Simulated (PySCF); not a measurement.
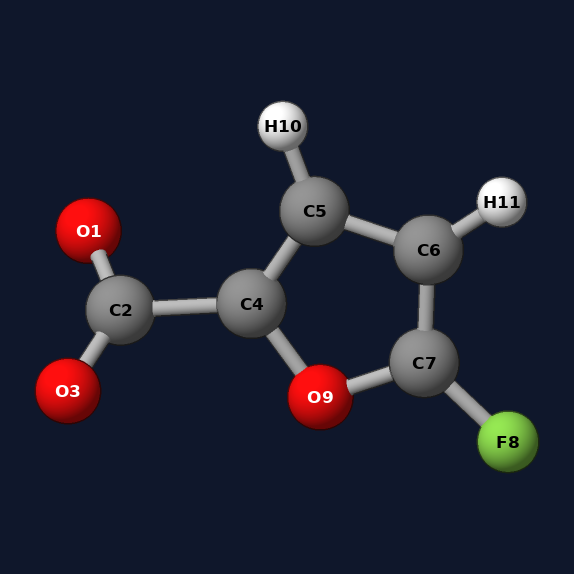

The questions are on isotropic NMR shieldings of the C atoms. State: charge −1, singlet. Geometry: an image of a reaction path computed with GFN2-xTB, not a minimum. Properties computed with GIAO PBE0/pcSseg-1 NMR shielding, non-relativistic, gas phase (PySCF 2.14.0).

Which C atom is the most shielded (lowest chemical shift)?

Answer. C6 (101.1 ppm).

Which C atom is the least shielded (highest chemical shift)?

Answer. C4 (21.2 ppm).

How wide is the range of C shifts?

Answer. 79.9 ppm.

Give the isotropic NMR shieldings of the C atoms atom by atom.

```csv
atom,σ (ppm)
C2,25.7
C4,21.2
C5,80.9
C6,101.1
C7,24.2
```

The PBE0/pcSseg-1 NMR shielding run behind this (11 atoms in its input) took 34 s on one thread (processor not recorded).
